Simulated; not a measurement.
# Frequency calculation of C₂H₄F₂

System: C₂H₄F₂, SMILES FCCF.
Method: HF/3-21G, RHF.

The geometry was optimised with HF/3-21G. Figures and captions count atoms from 1; the log counts them from 0 in places.

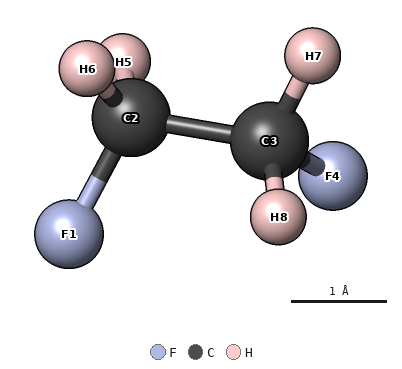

**Figure 1.** The input geometry (ball-and-stick view, seen at a tilt; atoms are numbered from 1 in the order of the input).

**The input**
```yaml
crystal:
  periodic: [false, false, false]
  atoms:
    - {symbol: F, position_ang: [-1.306042, 0.751885, 0.918418]}
    - {symbol: C, position_ang: [-0.104982, 0.724060, 0.191018]}
    - {symbol: C, position_ang: [0.229723, -0.699656, -0.171707]}
    - {symbol: F, position_ang: [-0.608327, -1.126443, -1.214757]}
    - {symbol: H, position_ang: [-0.223272, 1.312018, -0.704686]}
    - {symbol: H, position_ang: [0.678209, 1.142421, 0.803887]}
    - {symbol: H, position_ang: [1.253870, -0.764404, -0.504803]}
    - {symbol: H, position_ang: [0.080830, -1.339890, 0.682638]}
basis:
  gaussian:
    orbitals: 3-21G.json
magnetization:
  spin_polarized: false
  initial_magnetization: 0
hamiltonian:
  xc: hf
phonons:
  temperatures: {t_min: 298.15, t_max: 298.15, t_step: 1}
```

Machine: 1 thread of INTEL XEON PLATINUM @ 2.10GHz (Emerald Rapids), 24 GiB of memory available, shared host.

Launched with:
```bash
dft run job.yaml --threads 1 --pin off --max-ram 3480MiB --events-out events.jsonl --progress --plain --runs-dir runs
```

**The program's output**
```
Functional definition: HF
  name "HF"
  exchange = exact_x
  correlation = 0
553 factors; integrals over basis functions are off by at most 4.7e-4 eV
mean field evaluation 1: about -7492.5106 eV, gradient 2.8e1 eV
mean field evaluation 2: about -7492.7258 eV, gradient 2.8e1 eV
mean field evaluation 4: about -7494.4980 eV, gradient 2.2e0 eV
mean field evaluation 8: about -7494.5208 eV, gradient 1.0e-1 eV
mean field -7494.52084832 eV, -275.4185612071 hartree, gradient 2.1e-5 eV, S^2 0.000000; 0 other end points of the search recorded, 0 dependent functions left out
the calculation of the forces begins
reference -7494.52084832 eV, -275.4185612071 hartree; 17, 17 occupied and 27, 27 virtual orbitals, 553 factors
these checks for a lower state are left out or cut short: stability, starts, cluster_reference, orbital_swaps, neighbouring_geometries, increment
553 factors; integrals over basis functions are off by at most 4.7e-4 eV
mean field evaluation 16: about -7494.5193 eV, gradient 9.3e-1 eV
mean field -7494.52074983 eV, -275.4185575877 hartree, gradient 4.0e-6 eV, S^2 0.000000; 0 other end points of the search recorded, 0 dependent functions left out
[... from here on the field's lines of each further geometry are left out, up to the last ...]
the calculation of the forces begins
reference -7494.52079545 eV, -275.4185592643 hartree; 17, 17 occupied and 27, 27 virtual orbitals, 553 factors
these checks for a lower state are left out or cut short: stability, starts, cluster_reference, orbital_swaps, neighbouring_geometries, increment
553 factors; integrals over basis functions are off by at most 4.7e-4 eV
mean field evaluation 224: about -7494.5208 eV, gradient 1.0e-3 eV
mean field -7494.52079502 eV, -275.4185592484 hartree, gradient 4.0e-6 eV, S^2 0.000000; 0 other end points of the search recorded, 0 dependent functions left out
the calculation of the forces begins
reference -7494.52079502 eV, -275.4185592484 hartree; 17, 17 occupied and 27, 27 virtual orbitals, 553 factors
Total energy: -7494.52084832 eV, -275.4185612071 hartree
Atom 0 at    -1.306042     0.751885     0.918418 Å, force    -0.000271    -0.000086     0.000131 eV/Å
Atom 1 at    -0.104982     0.724060     0.191018 Å, force     0.000122     0.000201    -0.000023 eV/Å
Atom 2 at     0.229723    -0.699656    -0.171707 Å, force     0.000175    -0.000143     0.000069 eV/Å
Atom 3 at    -0.608327    -1.126443    -1.214757 Å, force    -0.000233    -0.000012    -0.000209 eV/Å
Atom 4 at    -0.223272     1.312018    -0.704686 Å, force    -0.000010    -0.000058    -0.000166 eV/Å
Atom 5 at     0.678209     1.142421     0.803887 Å, force     0.000160    -0.000072     0.000068 eV/Å
Atom 6 at     1.253870    -0.764404    -0.504803 Å, force     0.000135     0.000130    -0.000022 eV/Å
Atom 7 at     0.080830    -1.339890     0.682638 Å, force    -0.000079     0.000040     0.000153 eV/Å
Dipole moment:     0.663925     0.129900     0.102774 e Å
Vibrations: 142.59 338.32 499.12 928.40 1009.39 1182.38 1188.81 1220.33 1372.75 1435.54 1573.72 1580.71 1680.63 1685.30 3254.40 3267.15 3306.57 3318.68 cm⁻¹, zero-point energy 1.796829 eV
```

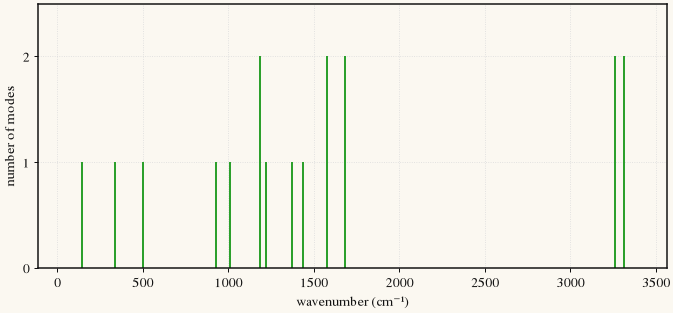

**Figure 2.** Harmonic vibrational wavenumbers from the force constants; neighbouring modes closer than 14 cm⁻¹ are counted in one stick. 18 modes from 143 to 3319 cm⁻¹, none imaginary.

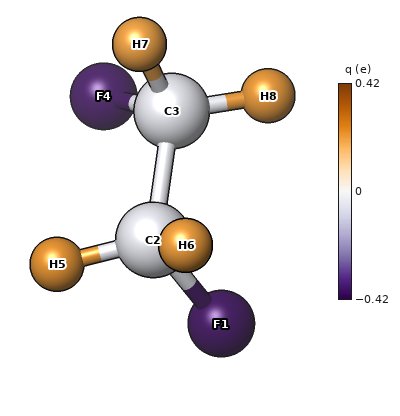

**Figure 3.** Mulliken charges, as the colour of each atom (ball-and-stick view, seen at an oblique angle; atoms are numbered from 1 in the order of the input). By element: F −0.40, C −0.04 and H +0.20 to +0.23 e.

**Key numbers**

- outcome: converged
- total energy: −275.418561 hartree
- basis functions: 44
- largest force: 0.000 eV/Å
- zero-point energy: 0.066032 hartree
- dipole moment: 3.29 D
- wavenumbers, lowest and highest: 143 and 3319 cm⁻¹
- wall time: 4.8 s
- peak memory: 0.1 GiB
